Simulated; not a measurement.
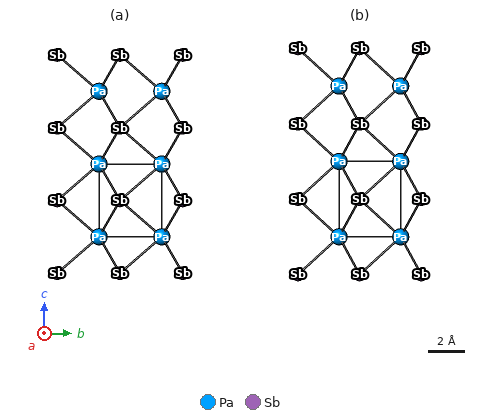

The structure of a crystal of PaSb (built on the WC type) (coarse preliminary run) before (left) and after (right) a relaxation, at one scale.

The picture is a ball-and-stick view of the cell of the calculation, repeated 1 × 1 × 2 with one cell outlined, seen along the a axis.

Case: volume 28.735 Å^3/atom.

The calculation used DFT PBEsol, scalar-relativistic, plane waves, PAW. Set-up: plane-wave cutoff 420 eV; k-point mesh 6 × 6 × 4; occupations gaussian; smearing width 0.05 eV; collinear spin; cell relaxed at fixed volume; force threshold 0.04 eV/Å; at most 40 steps.

Question: Describe what moved and what it gained.

Answer: The atoms keep their places relative to the cell (all moves are under 0.005 Å). The drawn cell changes at constant volume: a = b 4.043 → 3.972 Å (−1.8 %), c 4.061 → 4.206 Å (+3.6 %). Near-neighbour distances that change, for instance: Pa–Sb 3.093 → 3.112 Å. Among the angles between lasting bonds that change: Pa–Sb–Pa 82.0° → 85.1°, Sb–Pa–Sb 82.0° → 85.1°, Sb–Pa–Sb 81.6° → 79.3°. The space group stays P-6m2 (No. 187). Over 1 accepted move (2 points after the start) the energy falls by 7.3 meV per atom. All forces vanish by symmetry, so only the cell relaxes. The pressure goes from −1.76 to −2.91 GPa. At 1 point the geometry stayed and the basis and grid were re-selected for the new cell (energy shift of less than 0.05 meV per atom at most each time).

Limits of the set-up: the k-point mesh is coarse for a cell with partly filled bands.

Run time: a run of the PBEsol fixed-volume relaxation behind this (2 atoms in its input) took 11 s on 4 threads of Intel Xeon Platinum 8259CL (Skylake/Cascade Lake), with a peak memory of 0.51 GiB. Launch command: `dft run input.yaml --threads 4 --pin off --max-ram 4096MiB --backend cpu --events-out ev --progress --plain --runs-dir out`. The host was shared, so the time is rough. The program was a development build.
